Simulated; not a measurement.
# Calculations on C2H8BN and related structures

### Relaxation

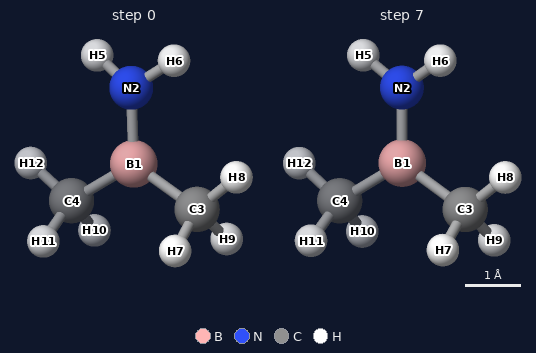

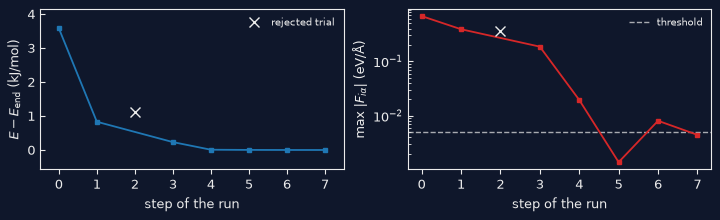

First and last geometry of a relaxation of C2H8BN, with the history of the run. Style: ball-and-stick. Shown at a tilt.



All numbers below come from RKS PBE0-D4/def2-TZVP. Settings: force threshold 0.005 eV/Å; at most 200 steps.

Read the history and describe the run.

It converged. After 6 accepted moves (7 points after the start) the energy has fallen by 3.58 kJ/mol. Largest force component: 0.68 eV/Å at the start, 0.0045 eV/Å at the end. The line search rejected the trial step at point 2 of the run, counted from 0. The forces were under the threshold at step 5 (counted from 0), but the run went on from there. N2 moves most after the best rigid fit: 0.091 Å. Largest moves by element: N 0.091 Å, H 0.062 Å, B 0.022 Å, C 0.005 Å. Near-neighbour distances that change, for instance: B1–N2 1.419 → 1.398 Å, B1–C3 1.571 → 1.578 Å. The run took about 2.1 core-minutes on a shared host.

| step | E − E(0), kJ/mol | largest force component, eV/Å | note |
| --- | --- | --- | --- |
| 0 | 0.00 | 0.6829 |  |
| 1 | -2.75 | 0.3911 |  |
| 2 | -2.46 | 0.3567 | rejected |
| 3 | -3.35 | 0.1871 |  |
| 4 | -3.58 | 0.0196 |  |
| 5 | -3.58 | 0.0014 |  |
| 6 | -3.58 | 0.0081 |  |
| 7 | -3.58 | 0.0045 |  |

### Relaxation

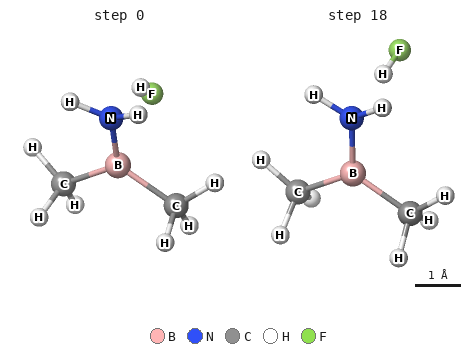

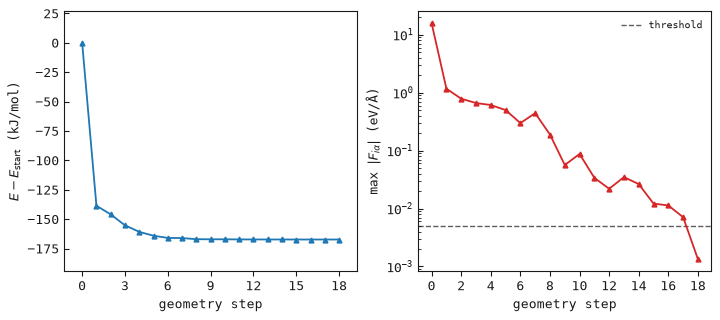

First and last geometry of a relaxation of C2H9BFN (started from a transition state, displaced along its imaginary mode), with the history of the run. A ball-and-stick model, seen at a tilt.

Computed with an electronic-structure code, RKS PBE0-D4/def2-TZVP.

Input file:
```yaml
crystal:
  periodic: [false, false, false]
  atoms:
    - {symbol: B, position_ang: [0.109452, -0.013728, -0.102577]}
    - {symbol: N, position_ang: [1.354746, -0.431574, 0.367395]}
    - {symbol: C, position_ang: [-0.924637, -1.090705, -0.651443]}
    - {symbol: C, position_ang: [-0.195806, 1.537992, -0.280234]}
    - {symbol: H, position_ang: [0.382169, -0.351566, 1.721735]}
    - {symbol: F, position_ang: [-0.328410, -0.185997, 1.981597]}
    - {symbol: H, position_ang: [2.135791, 0.216382, 0.409068]}
    - {symbol: H, position_ang: [1.684135, -1.373376, 0.182406]}
    - {symbol: H, position_ang: [-1.979216, -0.824886, -0.574564]}
    - {symbol: H, position_ang: [-0.790968, -2.083043, -0.217268]}
    - {symbol: H, position_ang: [-0.696085, -1.173901, -1.720907]}
    - {symbol: H, position_ang: [0.090262, 1.770811, -1.314791]}
    - {symbol: H, position_ang: [-1.245209, 1.826594, -0.170056]}
    - {symbol: H, position_ang: [0.403676, 2.177096, 0.369538]}
basis:
  gaussian: {orbitals: def2-TZVP}
hamiltonian: {xc: pbe0, dispersion: d4}
relax: {f_tol: 0.005, max_steps: 200}
```

Question: Did the run converge, and what did it change?

Answer: It converged. The energy falls by 167.2 kJ/mol in 18 geometry steps. The largest force component goes from 16 to 0.0013 eV/Å. The largest move after the best rigid fit is that of F6, 1.00 Å. Largest moves by element: F 1.00 Å, H 0.49 Å, C 0.24 Å, B 0.21 Å, N 0.15 Å. Some distances before and after: B1–F6 2.137 → 3.252 Å, H5–F6 0.775 → 0.943 Å, B1–N2 1.395 → 1.419 Å, B1–C3 1.591 → 1.571 Å. Among the angles between lasting bonds that change: B1–C3–H9 116.1° → 110.3°, B1–C3–H11 104.6° → 110.3°, B1–C4–H13 115.5° → 110.2°. Among other motions, groups turn about B1–C3 by about 25°, B1–C4 by about 25°. The run took roughly 7 core-minutes on a shared host.

### Reaction

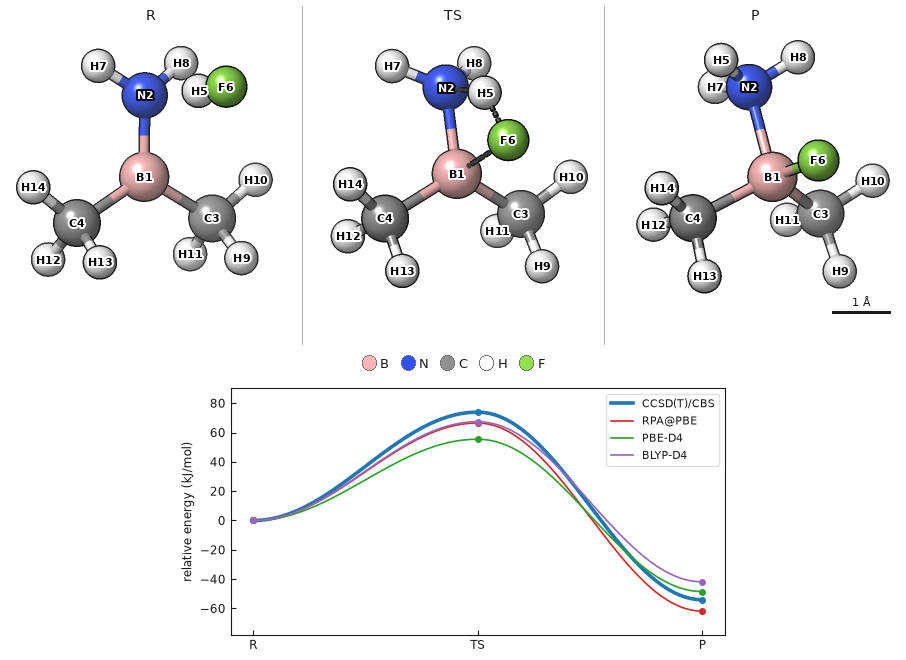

A reaction step of C₂H₉BFN, with its energy diagram. Style: ball-and-stick. Shown at a tilt. Dashed sticks mark bonds that form or break.

Stationary points at PBE0-D4/def2-TZVP, single-point energies with CCSD(T)/CBS, RPA@PBE, PBE-D4, BLYP-D4 (def2-TZVPP where no basis is named). The energies are electronic, without zero-point or thermal terms, and both ends are the minima reached downhill from the saddle, with any fragments still in contact. CCSD(T)/CBS stands for a frozen-core estimate: MP2 correlation extrapolated from def2-TZVPP and def2-QZVPP, CCSD(T) minus MP2 from the smaller set.

What happens, and what does it cost?

Answer. Counted by bonded pieces, R holds C₂H₈BN + HF and P holds C₂H₉BFN. From R over the saddle to P, bonds form: B1–F6 (3.25 → 1.86 → 1.41 Å), N2–H5 (1.82 → 1.31 → 1.02 Å). A bond breaks: H5–F6 (0.94 → 1.12 → 2.58 Å). Bonds that stay but change much: B1–N2 (1.42 → 1.53 → 1.68 Å). The saddle has one imaginary mode, 865i cm⁻¹. With CCSD(T)/CBS the barrier is 73.9 kJ/mol from R and 128.0 kJ/mol from P, and P lies 54.1 kJ/mol below R.

```csv
level,barrier from R (kJ/mol),barrier from P (kJ/mol),P less R (kJ/mol)
CCSD(T)/CBS,73.9,128.0,−54.1
RPA@PBE,66.5,128.3,−61.8
PBE-D4,55.4,103.9,−48.5
BLYP-D4,67.4,109.2,−41.8
```

Against CCSD(T)/CBS, BLYP-D4 comes closest on the barrier from R (−6.5 kJ/mol) and PBE-D4 misses most (−18.5 kJ/mol).
